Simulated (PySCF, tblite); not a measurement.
# C₂H₈OSi: dynamics, then NMR shifts and electronic excitations on frames

Aim: move C₂H₈OSi (`OCC[SiH3]`) away from its starting geometry and see how NMR shifts and electronic excitations follow the geometry.

Computed with tblite 0.8.0 and PySCF 2.14.0, with density-fitted response routines of our own, on a single molecule in the gas phase. Atoms are numbered from 0 throughout.

## (1) The starting structure

12 atoms, charge 0, multiplicity 1; geometry from: GFN2-xTB.

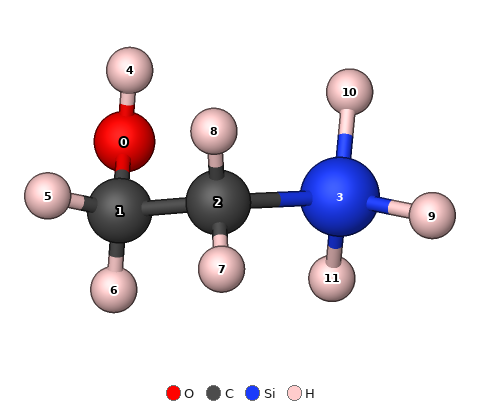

As it starts; oxygen red, carbon dark grey, silicon blue, hydrogen pink, atoms numbered.

## (2) A short Langevin run with GFN2-xTB

The job: settings as JSON, then the geometry in Å.

```
{"job": {"kind": "md", "xc": "GFN2-xTB", "basis": "xTB", "temperature": 400, "steps": 2000, "every": 50, "frames": 5}, "charge": 0, "multiplicity": 1}
O      1.328071     0.779175     0.879992
C      1.035769    -0.560045     0.546445
C     -0.013189    -0.641465    -0.553674
Si    -1.402316     0.617816    -0.200152
H      1.675257     1.217520     0.095464
H      1.955948    -1.095379     0.266909
H      0.650085    -1.004263     1.466760
H     -0.398283    -1.658611    -0.612402
H      0.451935    -0.425643    -1.518317
H     -2.530976     0.278624    -1.073073
H     -0.951965     1.972578    -0.525078
H     -1.799138     0.519007     1.201098
```

Level: GFN2-xTB Langevin dynamics, gas phase.

Launch:

```
$ OMP_NUM_THREADS=1 python probes_run.py task.json out
```

This one command runs all jobs of the session in turn.

Output:

```text
t/fs     T/K      E/eV
    0.0   348.7   -384.81197
   25.0   199.0   -384.43467
   50.0   365.4   -384.47465
   75.0   285.9   -384.32904
  100.0   306.4   -384.33465
  125.0   364.0   -384.45655
  150.0   328.8   -384.38615
  175.0   276.1   -384.44878
  200.0   404.4   -384.59305
  225.0   265.5   -384.48414
  250.0   280.6   -384.27005
  275.0   301.1   -384.36174
  300.0   453.1   -384.37506
  325.0   435.9   -384.31546
  350.0   574.8   -384.20471
  375.0   276.8   -384.06881
  400.0   439.6   -384.21192
  425.0   437.6   -384.35317
  450.0   475.7   -384.35715
  475.0   338.9   -384.35185
  500.0   433.9   -384.47308
  525.0   381.0   -384.42782
  550.0   232.2   -384.30479
  575.0   328.5   -384.58228
  600.0   256.1   -384.43182
  625.0   210.5   -384.40010
  650.0   302.6   -384.58554
  675.0   257.9   -384.38198
  700.0   301.7   -384.36999
  725.0   313.1   -384.34204
  750.0   353.9   -384.45145
  775.0   277.4   -384.32494
  800.0   256.7   -384.23432
  825.0   375.8   -384.42780
  850.0   302.8   -384.37280
  875.0   556.7   -384.44068
  900.0   317.0   -384.30574
  925.0   323.8   -384.29167
  950.0   431.3   -384.35919
  975.0   446.5   -384.28808
 1000.0   265.8   -384.09315
```

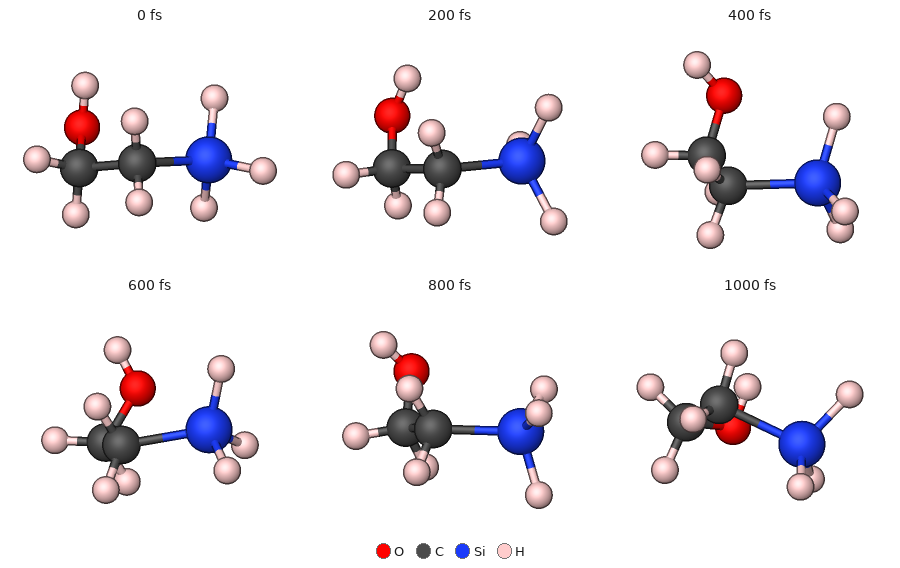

Frames of the run.

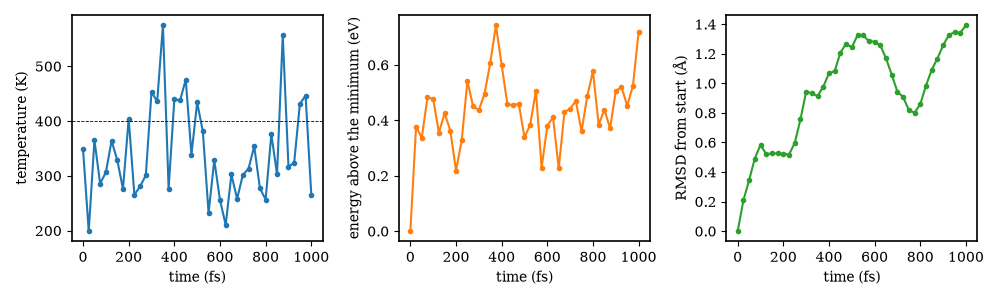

Temperature, potential energy and distance from the start.

Positions (Å) and forces (eV/Å) at 1000 fs:

```xyz
12

O    -0.516    0.429    2.421    1.627   -2.315    0.616
C     0.471   -0.500    1.853   -0.739   -0.084    0.834
C     0.039   -0.858    0.418   -0.997    0.654   -0.492
Si   -1.934   -0.902    0.339    0.408    1.343    1.678
H    -0.418    1.120    1.825   -0.231    2.252   -1.228
H     1.485   -0.023    1.899   -0.669   -0.411   -0.027
H     0.430   -1.369    2.576    0.180    0.690   -1.012
H     0.438   -1.844    0.058    0.062    1.336    0.240
H     0.236    0.040   -0.289    0.536   -1.641    0.962
H    -2.482   -0.509    1.725    0.093   -0.578   -1.157
H    -2.273   -2.246    0.034   -0.398   -0.749   -0.409
H    -2.388    0.219   -0.531    0.128   -0.496   -0.004
```

## (3) Shielding tensors: 250 fs, PBE0/pcSseg-1

The job: settings as JSON, then the geometry in Å.

```
{"job": {"kind": "nmr", "xc": "PBE0", "basis": "pcSseg-1", "pop": false}, "charge": 0, "multiplicity": 1}
O      0.840700     1.409100     0.999300
C      0.398000     0.079800     1.083700
C     -0.548200    -0.490100     0.023000
Si    -2.216400     0.521500    -0.144800
H      1.302200     1.517100     0.119400
H      1.293200    -0.655000     1.118800
H     -0.073000    -0.029700     2.097200
H     -0.810500    -1.498800     0.220500
H     -0.107100    -0.389700    -0.992700
H     -3.432800    -0.144000     0.163400
H     -2.233500     0.720200    -1.692000
H     -2.113800     1.944000     0.530300
```

With the program's defaults for keys left out, this is: GIAO PBE0/pcSseg-1 NMR shielding, non-relativistic, gas phase.

Output:

```text
coarse grid: 9848 points
cycle   1  E = -445.2716695966  dE =  4.367e-02  |g| = 5.984e-01  |ddm| = 2.816e+00
cycle   2  E = -445.2144593891  dE =  5.721e-02  |g| = 8.289e-01  |ddm| = 1.061e+00
cycle   3  E = -445.3399409843  dE = -1.255e-01  |g| = 6.409e-02  |ddm| = 6.780e-01
cycle   4  E = -445.3405409446  dE = -6.000e-04  |g| = 3.021e-02  |ddm| = 6.282e-02
cycle   5  E = -445.3407619979  dE = -2.211e-04  |g| = 5.380e-03  |ddm| = 2.844e-02
cycle   6  E = -445.3407689771  dE = -6.979e-06  |g| = 6.511e-04  |ddm| = 5.162e-03
final grid: 88528 points
cycle   7  E = -445.3743211182  dE = -1.549e-05  |g| = 8.294e-03  |ddm| = 1.440e-02
cycle   8  E = -445.3743061959  dE =  1.492e-05  |g| = 1.202e-02  |ddm| = 1.316e-02
cycle   9  E = -445.3743348340  dE = -2.864e-05  |g| = 6.408e-04  |ddm| = 7.992e-03
cycle  10  E = -445.3743349072  dE = -7.319e-08  |g| = 1.935e-04  |ddm| = 6.559e-04
cycle  11  E = -445.3743349155  dE = -8.337e-09  |g| = 3.026e-05  |ddm| = 1.747e-04
cycle  12  E = -445.3743349157  dE = -1.813e-10  |g| = 9.172e-06  |ddm| = 3.485e-05
converged SCF energy = -445.3743349157

GIAO shielding tensors (ppm)
atom      isotropic    diamagn.    paramagn.     s11        s22        s33       span
  0 O      274.187     388.999    -114.812    235.415    261.429    325.718     90.303
  1 C      118.161     241.410    -123.249     89.229    111.668    153.585     64.356
  2 C      167.786     253.203     -85.417    151.046    162.097    190.216     39.170
  3 Si     421.651     878.551    -456.900    388.907    414.807    461.238     72.332
  4 H       30.435      31.254      -0.819     22.476     28.398     40.431     17.955
  5 H       26.243      28.280      -2.037     20.328     26.731     31.669     11.341
  6 H       27.403      28.349      -0.945     22.811     27.587     31.812      9.001
  7 H       30.941      32.086      -1.144     26.511     29.332     36.982     10.471
  8 H       29.882      32.500      -2.618     25.383     29.102     35.161      9.777
  9 H       28.272      29.018      -0.747     25.056     25.969     33.791      8.735
 10 H       26.703      27.681      -0.978     23.203     25.336     31.570      8.367
 11 H       26.025      26.686      -0.661     22.629     25.570     29.877      7.248
```

It took 6.1 s on 1 thread of Arm Neoverse V1, shared host; peak memory 0.53 GiB.

Shifts follow as δ = σ(reference) − σ, with reference shieldings (ppm) from runs at the same level and on the same kind of geometry: ¹H TMS 31.72, ¹³C TMS 186.9, ²⁹Si TMS 349.2, ¹⁷O H2O 336.1. The references are single molecules in the gas phase, so shifts against H2O, NH3, PH3, H3PO4 or CFCl3 are not on the usual liquid scales and can be off by tens of ppm. Each atom is listed at this fixed geometry, with no averaging over motion; a spectrum would average atoms that exchange fast.

| atoms | environment | σ (ppm) | δ (ppm) |
| --- | --- | --- | --- |
| C1 | sp3 CH2 bonded to O | 118.2 | 68.8 |
| C2 | sp3 CH2 bonded to Si | 167.8 | 19.1 |
| H11 | hydrogen on a silicon bonded to C | 26.03 | 5.69 |
| H5 | hydrogen on an sp3 CH2 bonded to O | 26.24 | 5.47 |
| H10 | hydrogen on a silicon bonded to C | 26.70 | 5.01 |
| H6 | hydrogen on an sp3 CH2 bonded to O | 27.40 | 4.31 |
| H9 | hydrogen on a silicon bonded to C | 28.27 | 3.45 |
| H8 | hydrogen on an sp3 CH2 bonded to Si | 29.88 | 1.84 |
| H4 | hydrogen on an alcohol oxygen | 30.44 | 1.28 |
| H7 | hydrogen on an sp3 CH2 bonded to Si | 30.94 | 0.78 |
| O0 | alcohol oxygen | 274.2 | 61.9 |
| Si3 | silicon bonded to C, 3 H | 421.7 | -72.5 |

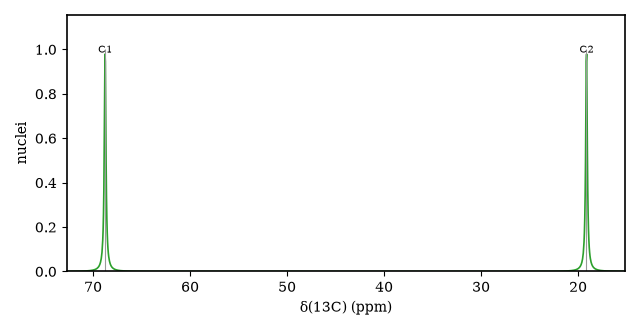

¹³C lines at the computed shifts, without couplings. Lines are broadened to a width of 0.20 ppm (Lorentzian).

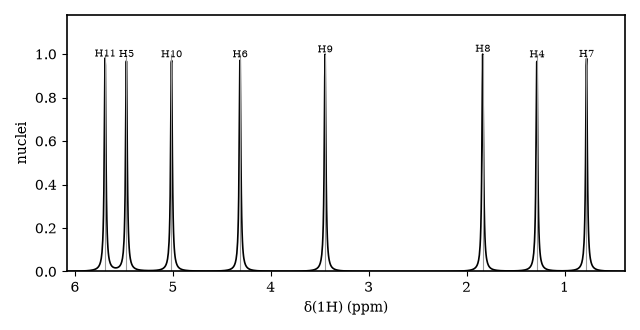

¹H lines at the computed shifts, without couplings. Lines are broadened to a width of 0.02 ppm (Lorentzian).

## (4) Ultraviolet spectrum: 250 fs, PBE0/def2-SVPD

Same as in step 3 but for these lines:

```diff
@@ -1,2 +1,2 @@
-{"job": {"kind": "nmr", "xc": "PBE0", "basis": "pcSseg-1", "pop": false}, "charge": 0, "multiplicity": 1}
+{"job": {"kind": "uv", "xc": "PBE0", "basis": "def2-SVPD", "nstates": 5, "ntriplets": 0}, "charge": 0, "multiplicity": 1}
 O      0.840700     1.409100     0.999300
```

Level: TDDFT PBE0/def2-SVPD, vertical, gas phase, core orbitals frozen in the response.

Output:

```text
coarse grid: 9848 points
cycle   1  E = -445.0831526893  dE =  1.323e-02  |g| = 5.637e-01  |ddm| = 3.629e+00
cycle   2  E = -445.0110267922  dE =  7.213e-02  |g| = 8.378e-01  |ddm| = 1.286e+00
cycle   3  E = -445.1478742900  dE = -1.368e-01  |g| = 6.968e-02  |ddm| = 7.275e-01
cycle   4  E = -445.1486743122  dE = -8.000e-04  |g| = 3.176e-02  |ddm| = 1.022e-01
cycle   5  E = -445.1489304729  dE = -2.562e-04  |g| = 5.476e-03  |ddm| = 4.336e-02
cycle   6  E = -445.1489381079  dE = -7.635e-06  |g| = 9.699e-04  |ddm| = 9.096e-03
final grid: 88528 points
cycle   7  E = -445.2121767434  dE = -1.647e-05  |g| = 7.932e-03  |ddm| = 5.339e-02
cycle   8  E = -445.2121617348  dE =  1.501e-05  |g| = 1.166e-02  |ddm| = 1.802e-02
cycle   9  E = -445.2121904132  dE = -2.868e-05  |g| = 7.443e-04  |ddm| = 1.052e-02
cycle  10  E = -445.2121905341  dE = -1.209e-07  |g| = 1.497e-04  |ddm| = 8.562e-04
cycle  11  E = -445.2121905394  dE = -5.278e-09  |g| = 2.612e-05  |ddm| = 2.153e-04
cycle  12  E = -445.2121905396  dE = -1.747e-10  |g| = 1.129e-05  |ddm| = 5.893e-05
converged SCF energy = -445.2121905396

Static polarisability (au): isotropic 62.137, principal 57.049 59.203 70.158

Singlet excitations
state   eV       nm        f      main configurations
  1   6.5578    189.1   0.00471   H->L 0.90
  2   7.0751    175.2   0.01014   H->L+1 0.82
  3   7.4831    165.7   0.00457   H->L+2 0.86
  4   7.6534    162.0   0.00746   H-1->L 0.83
  5   7.8843    157.3   0.06518   H-2->L 0.44, H->L+4 0.33
```

Wall time 9.7 s (1 thread of Arm Neoverse V1, shared host); peak memory 0.64 GiB.

Frontier orbitals and where they lie:

| orbital | eV | atoms |
| --- | --- | --- |
| HOMO−3 | -9.55 | Si3 37 %, H11 23 %, H9 21 % |
| HOMO−2 | -8.94 | Si3 34 %, H10 32 %, O0 8 % |
| HOMO−1 | -8.82 | O0 33 %, C2 24 %, Si3 12 % |
| HOMO | -7.72 | O0 32 %, C2 17 %, C1 16 % |
| LUMO | 0.11 | Si3 24 %, C2 14 %, C1 11 % |
| LUMO+1 | 0.65 | Si3 29 %, O0 21 %, H4 13 % |
| LUMO+2 | 0.89 | Si3 40 %, H11 15 %, H9 8 % |

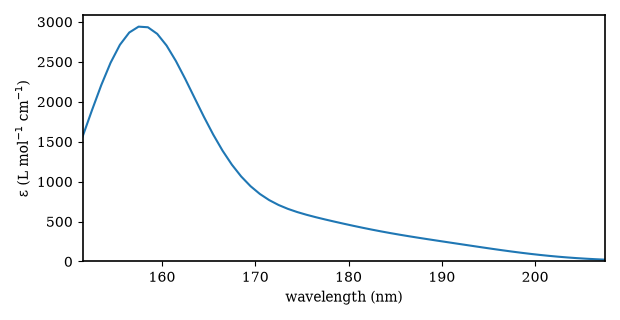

Absorption spectrum: each of the 5 states is a Gaussian band of 0.4 eV half-width at 1/e. Beyond the last state computed it falls off for lack of states.

Further results of this job:

| property | computed |
| --- | --- |
| dipole moment (D) | 1.77 |
| polarisability (Å³) | 9.21 |
| HOMO–LUMO gap (eV) | 7.84 |
| −ε(HOMO) (eV) | 7.72 |

## (5) Shielding tensors: 425 fs, PBE0/pcSseg-1

The job: settings as JSON, then the geometry in Å.

```
{"job": {"kind": "nmr", "xc": "PBE0", "basis": "pcSseg-1", "pop": false}, "charge": 0, "multiplicity": 1}
O      0.219600     1.539900     1.196400
C     -0.057000     0.257800     1.743200
C     -0.543600    -0.796200     0.784000
Si    -2.240400    -0.334100     0.017100
H      0.547200     1.316400     0.284300
H      0.900000    -0.146000     2.145100
H     -0.705600     0.217500     2.542400
H     -0.702700    -1.690100     1.414600
H      0.194200    -1.134900    -0.000400
H     -3.113000     0.174100     1.013700
H     -2.679200    -1.579400    -0.550000
H     -2.178100     0.700800    -0.940500
```

Level: GIAO PBE0/pcSseg-1 NMR shielding, non-relativistic, gas phase.

Output:

```text
coarse grid: 9848 points
cycle   1  E = -445.2733178982  dE =  2.092e-01  |g| = 5.925e-01  |ddm| = 2.863e+00
cycle   2  E = -445.2166604017  dE =  5.666e-02  |g| = 8.237e-01  |ddm| = 1.182e+00
cycle   3  E = -445.3409936963  dE = -1.243e-01  |g| = 6.577e-02  |ddm| = 7.622e-01
cycle   4  E = -445.3416412194  dE = -6.475e-04  |g| = 3.030e-02  |ddm| = 6.288e-02
cycle   5  E = -445.3418621167  dE = -2.209e-04  |g| = 5.527e-03  |ddm| = 2.845e-02
cycle   6  E = -445.3418693510  dE = -7.234e-06  |g| = 6.487e-04  |ddm| = 5.221e-03
final grid: 88528 points
cycle   7  E = -445.3741320500  dE = -1.820e-05  |g| = 8.739e-03  |ddm| = 1.848e-02
cycle   8  E = -445.3741157549  dE =  1.630e-05  |g| = 1.273e-02  |ddm| = 1.393e-02
cycle   9  E = -445.3741467591  dE = -3.100e-05  |g| = 6.730e-04  |ddm| = 8.633e-03
cycle  10  E = -445.3741468455  dE = -8.635e-08  |g| = 1.808e-04  |ddm| = 7.124e-04
cycle  11  E = -445.3741468529  dE = -7.427e-09  |g| = 3.201e-05  |ddm| = 1.795e-04
cycle  12  E = -445.3741468531  dE = -2.206e-10  |g| = 9.939e-06  |ddm| = 3.746e-05
converged SCF energy = -445.3741468531

GIAO shielding tensors (ppm)
atom      isotropic    diamagn.    paramagn.     s11        s22        s33       span
  0 O      274.339     391.549    -117.210    209.376    274.833    338.809    129.433
  1 C      126.554     243.025    -116.471     98.898    113.389    167.374     68.475
  2 C      164.305     252.544     -88.239    142.752    163.054    187.109     44.356
  3 Si     428.090     880.219    -452.129    379.032    432.324    472.915     93.883
  4 H       30.944      32.773      -1.829     22.914     30.170     39.747     16.832
  5 H       27.038      29.208      -2.171     21.045     27.331     32.737     11.692
  6 H       29.528      30.886      -1.357     24.928     29.857     33.800      8.872
  7 H       30.292      30.575      -0.283     26.282     28.174     36.420     10.138
  8 H       29.733      31.677      -1.944     26.232     27.796     35.170      8.939
  9 H       28.614      29.756      -1.141     25.497     26.582     33.763      8.266
 10 H       28.280      29.359      -1.079     24.882     25.982     33.976      9.093
 11 H       28.476      29.994      -1.518     25.034     26.955     33.438      8.404
```

Run time: 6 s. Hardware: 1 thread of Arm Neoverse V1, shared host; peak memory 0.56 GiB.

Key values: δ C1 60.4, C2 22.6, O0 61.7, Si3 -78.9, H5 4.68, H10 3.44 ppm.

## (6) Excited states and response: 425 fs, PBE0/def2-SVPD

Same as in step 5 but for these lines:

```diff
@@ -1,2 +1,2 @@
-{"job": {"kind": "nmr", "xc": "PBE0", "basis": "pcSseg-1", "pop": false}, "charge": 0, "multiplicity": 1}
+{"job": {"kind": "uv", "xc": "PBE0", "basis": "def2-SVPD", "nstates": 5, "ntriplets": 0}, "charge": 0, "multiplicity": 1}
 O      0.219600     1.539900     1.196400
```

Method: TDDFT PBE0/def2-SVPD, vertical, gas phase, core orbitals frozen in the response.

Output:

```text
coarse grid: 9848 points
cycle   1  E = -445.0839616178  dE =  1.792e-01  |g| = 5.576e-01  |ddm| = 3.916e+00
cycle   2  E = -445.0120286656  dE =  7.193e-02  |g| = 8.331e-01  |ddm| = 1.306e+00
cycle   3  E = -445.1478482879  dE = -1.358e-01  |g| = 7.078e-02  |ddm| = 7.325e-01
cycle   4  E = -445.1486713243  dE = -8.230e-04  |g| = 3.169e-02  |ddm| = 9.788e-02
cycle   5  E = -445.1489243731  dE = -2.530e-04  |g| = 5.770e-03  |ddm| = 4.217e-02
cycle   6  E = -445.1489327017  dE = -8.329e-06  |g| = 7.786e-04  |ddm| = 9.325e-03
final grid: 88528 points
cycle   7  E = -445.2107472824  dE = -1.975e-05  |g| = 8.385e-03  |ddm| = 6.164e-02
cycle   8  E = -445.2107305226  dE =  1.676e-05  |g| = 1.245e-02  |ddm| = 1.906e-02
cycle   9  E = -445.2107618929  dE = -3.137e-05  |g| = 8.119e-04  |ddm| = 1.083e-02
cycle  10  E = -445.2107620373  dE = -1.444e-07  |g| = 1.616e-04  |ddm| = 1.078e-03
cycle  11  E = -445.2107620436  dE = -6.269e-09  |g| = 3.516e-05  |ddm| = 2.629e-04
cycle  12  E = -445.2107620439  dE = -3.262e-10  |g| = 1.268e-05  |ddm| = 7.567e-05
converged SCF energy = -445.2107620439

Static polarisability (au): isotropic 57.677, principal 52.237 56.056 64.738

Singlet excitations
state   eV       nm        f      main configurations
  1   6.5879    188.2   0.00439   H->L 0.93
  2   7.5490    164.2   0.01014   H->L+2 0.44, H->L+1 0.34
  3   7.7915    159.1   0.04832   H->L+1 0.60, H->L+2 0.27
  4   7.9257    156.4   0.04266   H->L+3 0.75, H->L+2 0.11
  5   8.0585    153.9   0.02092   H-1->L 0.44, H->L+4 0.38, H->L+2 0.12
```

Wall time 9.3 s (1 thread of Arm Neoverse V1, shared host); peak memory 0.64 GiB.

In short: HOMO -7.72 eV, LUMO 0.20 eV; lowest singlet 6.59 eV.

## (7) Nuclear shieldings: 625 fs, PBE0/pcSseg-1

The job: settings as JSON, then the geometry in Å.

```
{"job": {"kind": "nmr", "xc": "PBE0", "basis": "pcSseg-1", "pop": false}, "charge": 0, "multiplicity": 1}
O     -0.250700     0.978500     1.748700
C     -0.077100    -0.416500     2.080000
C     -0.402500    -1.405600     0.890400
Si    -1.905700    -0.640300    -0.003900
H      0.123900     1.277500     0.894100
H      0.948500    -0.566100     2.392000
H     -0.768200    -0.536700     2.870400
H     -0.870500    -2.295400     1.373800
H      0.473100    -1.745200     0.341000
H     -2.826300     0.104400     0.966000
H     -2.766200    -1.754600    -0.423000
H     -1.563200     0.309400    -1.084700
```

Level: GIAO PBE0/pcSseg-1 NMR shielding, non-relativistic, gas phase.

Output:

```text
coarse grid: 9848 points
cycle   1  E = -445.2734789347  dE =  7.996e-02  |g| = 6.114e-01  |ddm| = 2.823e+00
cycle   2  E = -445.2038615807  dE =  6.962e-02  |g| = 8.751e-01  |ddm| = 1.260e+00
cycle   3  E = -445.3432542372  dE = -1.394e-01  |g| = 7.043e-02  |ddm| = 8.489e-01
cycle   4  E = -445.3440280442  dE = -7.738e-04  |g| = 3.140e-02  |ddm| = 6.856e-02
cycle   5  E = -445.3442700234  dE = -2.420e-04  |g| = 5.734e-03  |ddm| = 2.960e-02
cycle   6  E = -445.3442778785  dE = -7.855e-06  |g| = 9.009e-04  |ddm| = 5.632e-03
final grid: 88528 points
cycle   7  E = -445.3784123647  dE = -1.595e-05  |g| = 8.498e-03  |ddm| = 1.693e-02
cycle   8  E = -445.3783967956  dE =  1.557e-05  |g| = 1.235e-02  |ddm| = 1.412e-02
cycle   9  E = -445.3784269169  dE = -3.012e-05  |g| = 7.863e-04  |ddm| = 8.640e-03
cycle  10  E = -445.3784270330  dE = -1.161e-07  |g| = 1.959e-04  |ddm| = 8.085e-04
cycle  11  E = -445.3784270416  dE = -8.596e-09  |g| = 2.888e-05  |ddm| = 1.866e-04
cycle  12  E = -445.3784270418  dE = -1.623e-10  |g| = 1.235e-05  |ddm| = 3.666e-05
converged SCF energy = -445.3784270418

GIAO shielding tensors (ppm)
atom      isotropic    diamagn.    paramagn.     s11        s22        s33       span
  0 O      278.626     390.733    -112.107    230.517    283.868    321.492     90.975
  1 C      120.366     242.182    -121.817     86.495    112.980    161.623     75.128
  2 C      169.076     251.068     -81.992    143.380    170.335    193.513     50.133
  3 Si     427.336     878.703    -451.367    385.156    415.820    481.031     95.875
  4 H       30.818      33.363      -2.545     24.552     27.702     40.201     15.650
  5 H       27.296      28.914      -1.618     21.859     27.508     32.520     10.661
  6 H       28.457      29.672      -1.215     23.347     28.464     33.562     10.215
  7 H       29.821      28.749       1.072     25.783     27.530     36.149     10.366
  8 H       30.063      31.592      -1.529     26.334     28.024     35.831      9.497
  9 H       26.625      28.133      -1.508     23.182     25.899     30.795      7.613
 10 H       27.684      28.756      -1.073     24.446     25.491     33.114      8.668
 11 H       27.616      29.133      -1.517     24.375     25.492     32.981      8.606
```

Wall time 5.8 s (1 thread of Arm Neoverse V1, shared host); peak memory 0.56 GiB.

In short: δ C1 66.6, C2 17.8, O0 57.5, Si3 -78.2, H9 5.09, H5 4.42 ppm.

(Part 1 of 2 ends here.)
